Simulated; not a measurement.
# A CaO/NaF heterostructure: alignment and tunnelling, part 3 of 5

Is the second crystal in CaO/NaF a barrier for electrons, for holes, or both? The lead is CaO rock salt(001) and the layer set into it NaF rock salt(001), on a common net of side 3.323 Å (-2.7 % and +0.0 % against typed lattice constants near PBE's). Layer spacings come from each crystal relaxed along the normal on that net, and the joins take the mean spacing. The first steps treat the bulk crystals alone.

PBE DFT, plane waves, PAW files (the session's first sound run).

So far, slowest decay in the lead, at its filling level (Å⁻¹): step 6 (transmission through the layer, stack CaO 8 / NaF 2 …) 0.298.

## (7) Transmission through the layer, stack CaO 8 / NaF 3, barrier thickness 7.1 Å

Level of this step: PBE DFT, plane waves, PAW files; ballistic transmission by layer matching, the first crystal as both leads.

System of this step: CaO (8) / NaF (3). The cell holds 22 atoms: 8 O, 8 Ca, 3 F and 3 Na. Its edges and angles: a = 3.323 Å, b = 3.323 Å, c = 26.801 Å, α = 86.4°, β = 86.4°, γ = 90.0°. Regions: 0: CaO, 16 atoms (8 O and 8 Ca); 1: NaF, 6 atoms (3 F and 3 Na). The structure's axis is c.

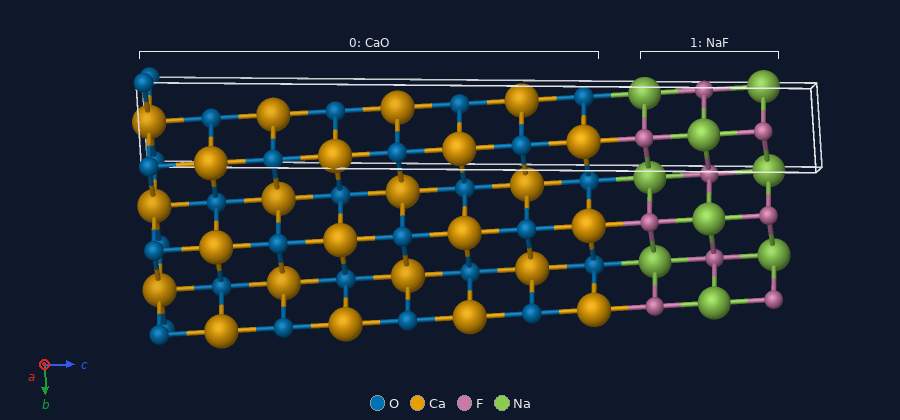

The cell of this step (oxygen blue, calcium orange, fluorine pink, sodium green). 1×3×1 cells are drawn. Some periodic images of atoms are drawn too.

A thicker layer on the same net, with the same lead.

Input file input.yaml:

```yaml
crystal:
  lattice:
    - [3.323, 0.0, 0.0]
    - [0.0, 3.323, 0.0]
    - [1.6615, 1.6615, 26.6978097697]
  atoms:
    - { symbol: O, position: [0.0, 0.0, 0.0] }
    - { symbol: Ca, position: [0.5, 0.5, 0.0] }
    - { symbol: O, position: [0.4540055598, 0.4540055598, 0.0919888803] }
    - { symbol: Ca, position: [-0.0459944402, -0.0459944402, 0.0919888803] }
    - { symbol: O, position: [-0.0919888803, -0.0919888803, 0.1839777606] }
    - { symbol: Ca, position: [0.4080111197, 0.4080111197, 0.1839777606] }
    - { symbol: O, position: [0.3620166795, 0.3620166795, 0.2759666409] }
    - { symbol: Ca, position: [-0.1379833205, -0.1379833205, 0.2759666409] }
    - { symbol: O, position: [-0.1839777606, -0.1839777606, 0.3679555213] }
    - { symbol: Ca, position: [0.3160222394, 0.3160222394, 0.3679555213] }
    - { symbol: O, position: [0.2700277992, 0.2700277992, 0.4599444016] }
    - { symbol: Ca, position: [-0.2299722008, -0.2299722008, 0.4599444016] }
    - { symbol: O, position: [-0.2759666409, -0.2759666409, 0.5519332819] }
    - { symbol: Ca, position: [0.2240333591, 0.2240333591, 0.5519332819] }
    - { symbol: O, position: [0.1780389189, 0.1780389189, 0.6439221622] }
    - { symbol: Ca, position: [-0.3219610811, -0.3219610811, 0.6439221622] }
    - { symbol: F, position: [-0.3669657143, -0.3669657143, 0.7339314286] }
    - { symbol: Na, position: [0.1330342857, 0.1330342857, 0.7339314286] }
    - { symbol: F, position: [0.0890194594, 0.0890194594, 0.8219610811] }
    - { symbol: Na, position: [-0.4109805406, -0.4109805406, 0.8219610811] }
    - { symbol: F, position: [-0.4549953668, -0.4549953668, 0.9099907336] }
    - { symbol: Na, position: [0.0450046332, 0.0450046332, 0.9099907336] }
kpoints:
  mp_grid: { grid: [8, 8, 1] }
scf:
  occupations: { method: fixed }
  max_iter: 120
hamiltonian:
  xc: pbe
output:
  eigenvalues: true
  transmission:
    leads: [[6, 8]]
    kpoints: [[0.0, 0.0], [0.5, 0.5]]
    e_range: [-1.5, 5.6]
    de: 0.09
  write_potential: true
  write_density: true
  volumetric_format: npy
  elf: true
```

Launch:

```console
> dft run input.yaml --threads 4 --pin off --max-ram 10240MiB --backend cpu --events-out ev --progress --plain --runs-dir out
```

Numbers of over 12 decimals in the logs are rounded to 6 here.

Output:

```text
Warning: crystal.symmetry: narrowed to the stabiliser of the k-point mesh — unitary ops 16 → 4; excluded 12 operations that carry a point of the 8×8×1 mesh (shift [0, 0, 0]) off the mesh (the run samples exactly the mesh kpoints.mp_grid names, as under crystal.symmetry.detect: false, and its converged state has the mesh's symmetry, not the crystal's; ε∞, the Born charges and the force constants of a linear response (`dielectric:` by the response, `phonons.method: dfpt`) are averaged over those of the crystal's operations that the state keeps within a tolerance, where `mesh_tensors`, `unaveraged_element` or `gamma_mean_max_change_ev_ang2` stands beside them; [rest of the remark cut]
[...]
Crystal: 22 atoms, lattice volume = 294.806 Å³
Basis set: ecut = 420 eV, 5805 PW (Γ)
Bands: 110, of which v1, the nominal top of the filled ones, is band 88 counted from 1 (87 counted from 0)
Symmetry: 4 space group operations
k-points: 21 of 64
[...]
SCF iter   1: F=—  HF=-25993.658732 eV  |F-HF|=—  |Δ(HF+E_count)|=         —  Δρ=1.04e-3  dr2=3.66e-2  ethr=1.77e-3  ⟨swp⟩=5.3  Hψ=8546  notcnv=0  defer=392
[...]
SCF iter   9: F=-25993.647540 eV  HF=-25993.647540 eV  |F-HF|=7.50e-9  |Δ(HF+E_count)|=   2.97e-8  Δρ=2.38e-6  dr2=1.86e-8  ethr=5.68e-11  ⟨swp⟩=17.9  Hψ=12588  notcnv=0
SCF 1 converged in 9 iterations: F = -25993.647540 eV  dr2 = 1.86e-8
[...]
transmission: 12 of 86 steps passed
transmission: 20 of 86 steps passed
[...]
transmission: 86 of 86 steps passed
SCF converged after 9 iterations
Free energy (F): -25993.647540 eV
[...]
Internal energy: -25993.647540 eV  (E = F + TS)
E sigma→0 (E₀):  -25993.647540 eV
Fermi energy:    6.956662 eV
[...]
--- Band table (eV; the first three rows and the last of 21) ---
  k-point 0: bands = [... 84 lower, 6.9371, 6.9371, 6.9566, 6.9567, 10.2556, 10.7118, 10.8652, 11.1081, ... 18 higher]
  k-point 1: bands = [... 84 lower, 6.6867, 6.6935, 6.7456, 6.7603, 10.5781, 11.1696, 11.3110, 11.5337, ... 18 higher]
  k-point 2: bands = [... 84 lower, 6.2953, 6.3282, 6.3343, 6.4657, 11.4114, 12.2786, 12.3919, 12.5069, ... 18 higher]
  k-point 20: bands = [... 84 lower, 6.4324, 6.4330, 6.5265, 6.5266, 10.6772, 10.6773, 11.0934, 11.0938, ... 18 higher]
--- Transmission ---
  basis      : 97 plane waves across, 43 finite elements along
  points     : 2, as listed
[...]
channels       : 0.000000e0 a spin
[...]
slowest decay  : 0.2940 /Å at (0.0000, 0.0000)
  junction   : crystal 0 to crystal 0, 8.82 to 33.06 Å
    transmission   : 0.000000e0 a spin
[...]
```

Wall time 16 s (4 threads of Intel Xeon 6975P-C (Granite Rapids), shared host); peak memory 1.2 GiB.

This step gave:

```
free energy                      : -25993.6475 eV
Fermi energy                     : 6.957 eV
gap on the k-mesh                : 3.299 eV
potential step in the lower lead : 0.8 meV
```

One spin. Transmission, mean over the listed wavevectors against energy, zero at the highest filled level on the SCF mesh:

```
energy (eV)  transmission, mean over the listed wavevectors
     -1.500                                          7.5e-4
     -0.960                                         0.00204
     -0.510                                         0.00195
      0.030                                               0
      0.480                                               0
      1.020                                               0
      1.470                                               0
      2.010                                               0
      2.460                                               0
      3.000                                               0
      3.540                                               0
      3.990                                          1.6e-6
      4.530                                          3.0e-6
      4.980                                           0.162
      5.520                                           0.401
```

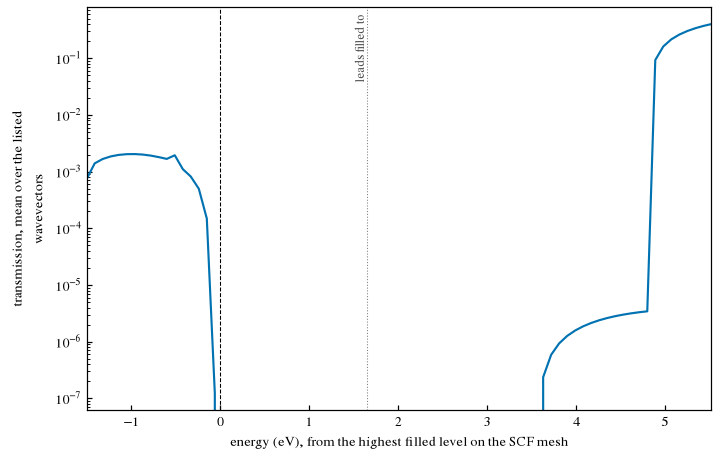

Transmission, mean over the listed wavevectors against energy.

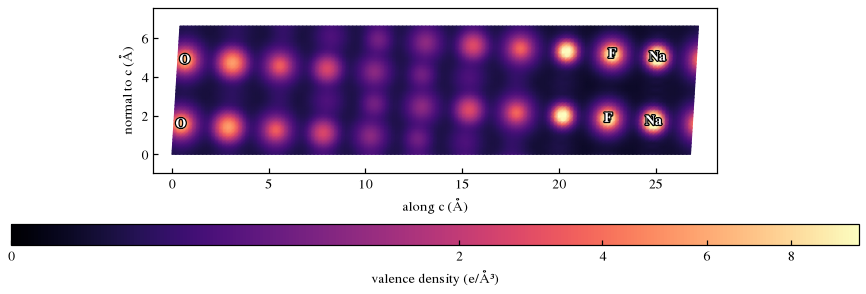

Valence density in the ca plane at fractional y = 0.045, with atoms of O and F and Na within 0.2 Å of it. It is the smooth field of the valence electrons, not physical close to the nuclei. The map starts off the cell's origin, so that atoms lie inside it. The colour scale is stretched toward low values.

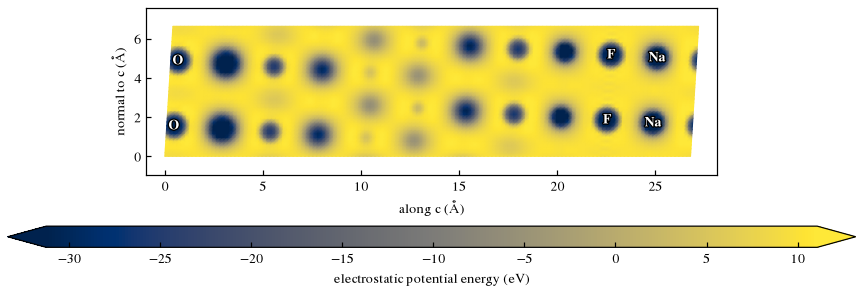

Electrostatic potential energy in the ca plane at fractional y = 0.045, with atoms of O and F and Na within 0.2 Å of it. With pseudopotentials it is smooth inside the atoms' cores, unlike the true potential. The map starts off the cell's origin, so that atoms lie inside it.

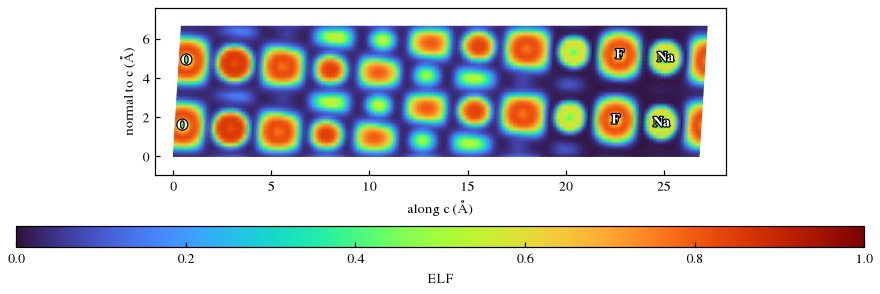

ELF in the ca plane at fractional y = 0.045, with atoms of O and F and Na within 0.2 Å of it. It is the smooth field of the valence electrons, not physical close to the nuclei. The map starts off the cell's origin, so that atoms lie inside it.

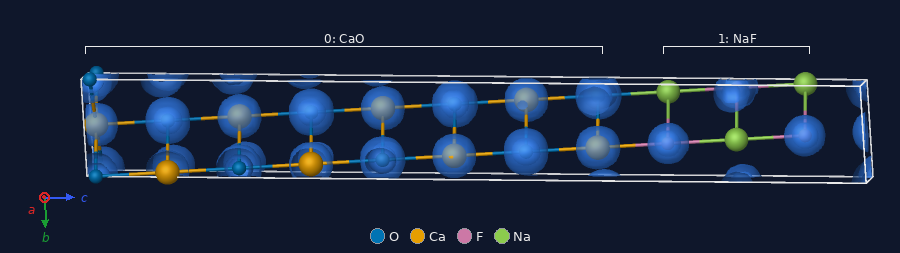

Surface of ELF = 0.79.

At the listed wavevectors the lead's channels close after -0.06 eV and open again at +3.63 eV (grid energies). At +3.83 eV, 0.2 eV over the upper of these grid energies, the mean transmission is 1.0e-6, and at -0.26 eV it is 5.7e-4. In the worse lead the potential repeats within 0.8 meV, which the program lets pass.

## (8) T(E) of the stack, stack CaO 8 / NaF 5, barrier thickness 11.8 Å

System of this step: CaO (8) / NaF (5). The cell holds 26 atoms: 8 O, 8 Ca, 5 F and 5 Na. Cell: a = 3.323 Å, b = 3.323 Å, c = 31.486 Å, α = 87.0°, β = 87.0°, γ = 90.0°. Regions: 0: CaO, 16 atoms (8 O and 8 Ca); 1: NaF, 10 atoms (5 F and 5 Na). The structure's axis is c.

A thicker layer on the same net, with the same lead.

Input file input.yaml:

```yaml
crystal:
  lattice:
    - [3.323, 0.0, 0.0]
    - [0.0, 3.323, 0.0]
    - [1.6615, 1.6615, 31.3982076023]
  atoms:
    - { symbol: O, position: [0.0, 0.0, 0.0] }
    - { symbol: Ca, position: [0.5, 0.5, 0.0] }
    - { symbol: O, position: [0.4608910537, 0.4608910537, 0.0782178925] }
    - { symbol: Ca, position: [-0.0391089463, -0.0391089463, 0.0782178925] }
    - { symbol: O, position: [-0.0782178925, -0.0782178925, 0.156435785] }
    - { symbol: Ca, position: [0.4217821075, 0.4217821075, 0.156435785] }
    - { symbol: O, position: [0.3826731612, 0.3826731612, 0.2346536776] }
    - { symbol: Ca, position: [-0.1173268388, -0.1173268388, 0.2346536776] }
    - { symbol: O, position: [-0.156435785, -0.156435785, 0.3128715701] }
    - { symbol: Ca, position: [0.343564215, 0.343564215, 0.3128715701] }
    - { symbol: O, position: [0.3044552687, 0.3044552687, 0.3910894626] }
    - { symbol: Ca, position: [-0.1955447313, -0.1955447313, 0.3910894626] }
    - { symbol: O, position: [-0.2346536776, -0.2346536776, 0.4693073551] }
    - { symbol: Ca, position: [0.2653463224, 0.2653463224, 0.4693073551] }
    - { symbol: O, position: [0.2262373762, 0.2262373762, 0.5475252476] }
    - { symbol: Ca, position: [-0.2737626238, -0.2737626238, 0.5475252476] }
    - { symbol: F, position: [-0.3120299399, -0.3120299399, 0.6240598799] }
    - { symbol: Na, position: [0.1879700601, 0.1879700601, 0.6240598799] }
    - { symbol: F, position: [0.1505443741, 0.1505443741, 0.6989112519] }
    - { symbol: Na, position: [-0.3494556259, -0.3494556259, 0.6989112519] }
    - { symbol: F, position: [-0.3868813119, -0.3868813119, 0.7737626238] }
    - { symbol: Na, position: [0.1131186881, 0.1131186881, 0.7737626238] }
    - { symbol: F, position: [0.0756930021, 0.0756930021, 0.8486139958] }
    - { symbol: Na, position: [-0.4243069979, -0.4243069979, 0.8486139958] }
    - { symbol: F, position: [-0.4617326839, -0.4617326839, 0.9234653678] }
    - { symbol: Na, position: [0.0382673161, 0.0382673161, 0.9234653678] }
kpoints:
  mp_grid: { grid: [8, 8, 1] }
scf:
  occupations: { method: fixed }
  max_iter: 120
hamiltonian:
  xc: pbe
output:
  eigenvalues: true
  transmission:
    leads: [[6, 8]]
    kpoints: [[0.0, 0.0], [0.5, 0.5]]
    e_range: [-1.5, 5.6]
    de: 0.09
  write_potential: true
  write_density: true
  volumetric_format: npy
```

Output:

```text
[...]
Crystal: 26 atoms, lattice volume = 346.709 Å³
Basis set: ecut = 420 eV, 6845 PW (Γ)
Bands: 130, of which v1, the nominal top of the filled ones, is band 104 counted from 1 (103 counted from 0)
Symmetry: 4 space group operations
k-points: 21 of 64
[...]
k-point 20: bands = [... 100 lower, 6.0051, 6.0053, 6.0992, 6.0993, 10.2499, 10.2499, 10.6662, 10.6662, ... 22 higher]
--- Transmission ---
  basis      : 97 plane waves across, 51 finite elements along
  points     : 2, as listed
[...]
channels       : 0.000000e0 a spin
[...]
slowest decay  : 0.2881 /Å at (0.0000, 0.0000)
  junction   : crystal 0 to crystal 0, 8.82 to 37.76 Å
    transmission   : 0.000000e0 a spin
[...]
[key lines of the parts left out:]
SCF converged after 9 iterations
Free energy (F): -30588.509223 eV
Fermi energy:    6.529271 eV
```

It took 21 s on 4 threads; peak memory 1.5 GiB.

At the listed wavevectors the lead's channels close after -0.06 eV and open again at +3.63 eV (grid energies). At +3.83 eV, 0.2 eV over the upper of these grid energies, the mean transmission is 5.3e-11, and at -0.26 eV it is 4.4e-6. In the worse lead the potential repeats within 0.7 meV, which the program lets pass.

## (9) Transmission through the layer, stack CaO 8 / NaF 7, barrier thickness 16.5 Å

System of this step: CaO (8) / NaF (7). The cell holds 30 atoms: 8 O, 8 Ca, 7 F and 7 Na. Cell: a = 3.323 Å, b = 3.323 Å, c = 36.175 Å, α = 87.4°, β = 87.4°, γ = 90.0°. Regions: 0: CaO, 16 atoms (8 O and 8 Ca); 1: NaF, 14 atoms (7 F and 7 Na). The structure's axis is c.

A thicker layer on the same net, with the same lead.

Input file input.yaml:

```yaml
crystal:
  lattice:
    - [3.323, 0.0, 0.0]
    - [0.0, 3.323, 0.0]
    - [1.6615, 1.6615, 36.0986054349]
  atoms:
    - { symbol: O, position: [0.0, 0.0, 0.0] }
    - { symbol: Ca, position: [0.5, 0.5, 0.0] }
    - { symbol: O, position: [0.4659834279, 0.4659834279, 0.0680331442] }
    - { symbol: Ca, position: [-0.0340165721, -0.0340165721, 0.0680331442] }
    - { symbol: O, position: [-0.0680331442, -0.0680331442, 0.1360662883] }
    - { symbol: Ca, position: [0.4319668558, 0.4319668558, 0.1360662883] }
    - { symbol: O, position: [0.3979502838, 0.3979502838, 0.2040994325] }
    - { symbol: Ca, position: [-0.1020497162, -0.1020497162, 0.2040994325] }
    - { symbol: O, position: [-0.1360662883, -0.1360662883, 0.2721325766] }
    - { symbol: Ca, position: [0.3639337117, 0.3639337117, 0.2721325766] }
    - { symbol: O, position: [0.3299171396, 0.3299171396, 0.3401657208] }
    - { symbol: Ca, position: [-0.1700828604, -0.1700828604, 0.3401657208] }
    - { symbol: O, position: [-0.2040994325, -0.2040994325, 0.408198865] }
    - { symbol: Ca, position: [0.2959005675, 0.2959005675, 0.408198865] }
    - { symbol: O, position: [0.2618839954, 0.2618839954, 0.4762320091] }
    - { symbol: Ca, position: [-0.2381160046, -0.2381160046, 0.4762320091] }
    - { symbol: F, position: [-0.2714005351, -0.2714005351, 0.5428010703] }
    - { symbol: Na, position: [0.2285994649, 0.2285994649, 0.5428010703] }
    - { symbol: F, position: [0.1960469758, 0.1960469758, 0.6079060484] }
    - { symbol: Na, position: [-0.3039530242, -0.3039530242, 0.6079060484] }
    - { symbol: F, position: [-0.3365055132, -0.3365055132, 0.6730110265] }
    - { symbol: Na, position: [0.1634944868, 0.1634944868, 0.6730110265] }
    - { symbol: F, position: [0.1309419977, 0.1309419977, 0.7381160046] }
    - { symbol: Na, position: [-0.3690580023, -0.3690580023, 0.7381160046] }
    - { symbol: F, position: [-0.4016104913, -0.4016104913, 0.8032209827] }
    - { symbol: Na, position: [0.0983895087, 0.0983895087, 0.8032209827] }
    - { symbol: F, position: [0.0658370196, 0.0658370196, 0.8683259608] }
    - { symbol: Na, position: [-0.4341629804, -0.4341629804, 0.8683259608] }
    - { symbol: F, position: [-0.4667154694, -0.4667154694, 0.9334309389] }
    - { symbol: Na, position: [0.0332845306, 0.0332845306, 0.9334309389] }
kpoints:
  mp_grid: { grid: [8, 8, 1] }
scf:
  occupations: { method: fixed }
  max_iter: 120
hamiltonian:
  xc: pbe
output:
  eigenvalues: true
  dos: { projected: true, e_range: [-5, 7], de: 0.05 }
  transmission:
    leads: [[6, 8]]
    kpoints: [[0.0, 0.0], [0.5, 0.5]]
    e_range: [-1.5, 5.6]
    de: 0.09
  write_potential: true
  write_density: true
  volumetric_format: npy
checkpoint:
  write: b7.run
  compress: false
  write_wavefunctions: false
```

Output:

```text
[...]
Crystal: 30 atoms, lattice volume = 398.613 Å³
Basis set: ecut = 420 eV, 7829 PW (Γ)
Bands: 150, of which v1, the nominal top of the filled ones, is band 120 counted from 1 (119 counted from 0)
Symmetry: 4 space group operations
k-points: 21 of 64
[...]
k-point 20: bands = [... 116 lower, 5.6892, 5.6894, 5.7832, 5.7833, 9.9339, 9.9339, 10.3503, 10.3503, ... 26 higher]
--- Transmission ---
  basis      : 97 plane waves across, 58 finite elements along
  points     : 2, as listed
[...]
channels       : 0.000000e0 a spin
[...]
slowest decay  : 0.2880 /Å at (0.0000, 0.0000)
  junction   : crystal 0 to crystal 0, 8.82 to 42.46 Å
    transmission   : 0.000000e0 a spin
[...]
[key lines of the parts left out:]
SCF converged after 9 iterations
Free energy (F): -35183.372826 eV
Fermi energy:    6.213387 eV
```

The job ended after 28 s (4 threads; peak memory 1.9 GiB).

At the listed wavevectors the lead's channels close after -0.06 eV and open again at +3.63 eV (grid energies). At +3.83 eV, 0.2 eV over the upper of these grid energies, the mean transmission is 2.8e-15, and at -0.26 eV it is 3.4e-8. In the worse lead the potential repeats within 0.8 meV, which the program lets pass.

## (10) Side by side

Times are for 4 threads of Intel Xeon 6975P-C (Granite Rapids), shared host. Results by setting:

```
no.  barrier thickness (Å)  potential step in the lower lead (meV)  time  memory (GiB)
  1                   4.75                                       1  11 s           1.0
  2                    7.1                                     0.8  16 s           1.2
  3                   11.8                                     0.7  21 s           1.5
  4                   16.5                                     0.8  28 s           1.9
```

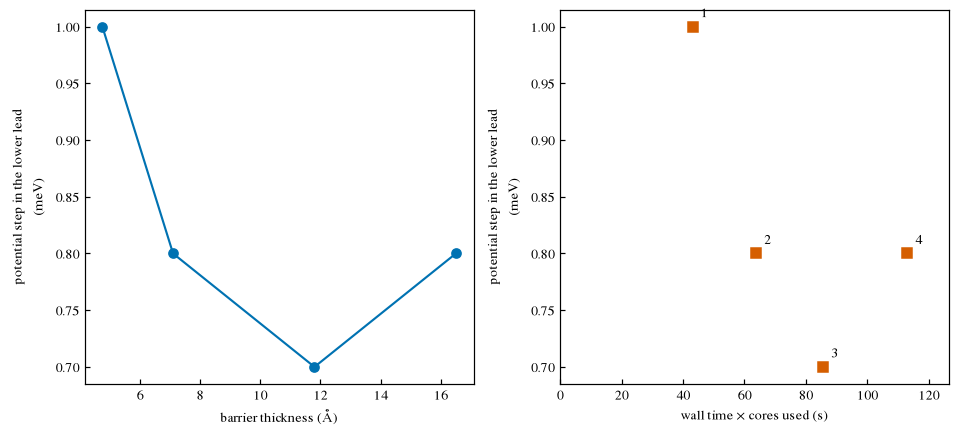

The series as plots; the last panel sets the first result against cost, with the runs numbered as in the table.

The runs together. Transmission, mean over the listed wavevectors against energy, zero at the highest filled level on the SCF mesh:

```
energy (eV)     4.75      7.1     11.8     16.5
     -1.500  0.00521   7.5e-4   5.6e-6   4.6e-8
     -0.960   0.0232  0.00204   1.5e-5   1.1e-7
     -0.510   0.0173  0.00195   1.0e-5   7.3e-8
      0.030        0        0        0        0
      0.480        0        0        0        0
      1.020        0        0        0        0
      1.470        0        0        0        0
      2.010        0        0        0        0
      2.460        0        0        0        0
      3.000        0        0        0        0
      3.540        0        0        0        0
      3.990   2.2e-4   1.6e-6  8.3e-11  4.5e-15
      4.530   4.1e-4   3.0e-6  1.7e-10  9.3e-15
      4.980    0.496    0.162    0.164    0.167
      5.070    0.500    0.216    0.216    0.216
      5.520    0.472    0.401    0.446    0.488
```

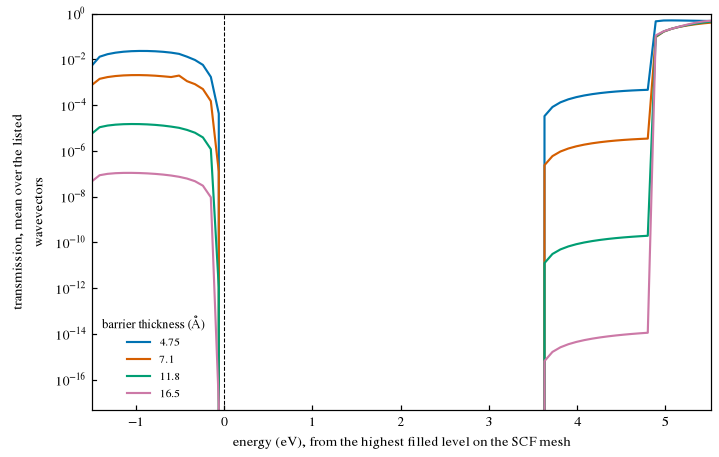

Transmission, mean over the listed wavevectors, plotted against energy.

(Part 3 of 5 ends here.)

[Logs are printed without paths, hosts, clocks, repeated set-up lines and the standing remarks that a program may print on its own settings, such as how far it seeks lower states.]

[Hosts, paths, dates, database ids (printed as entryN), source tags and the programs' standing remarks are cut or masked in the printed files.]
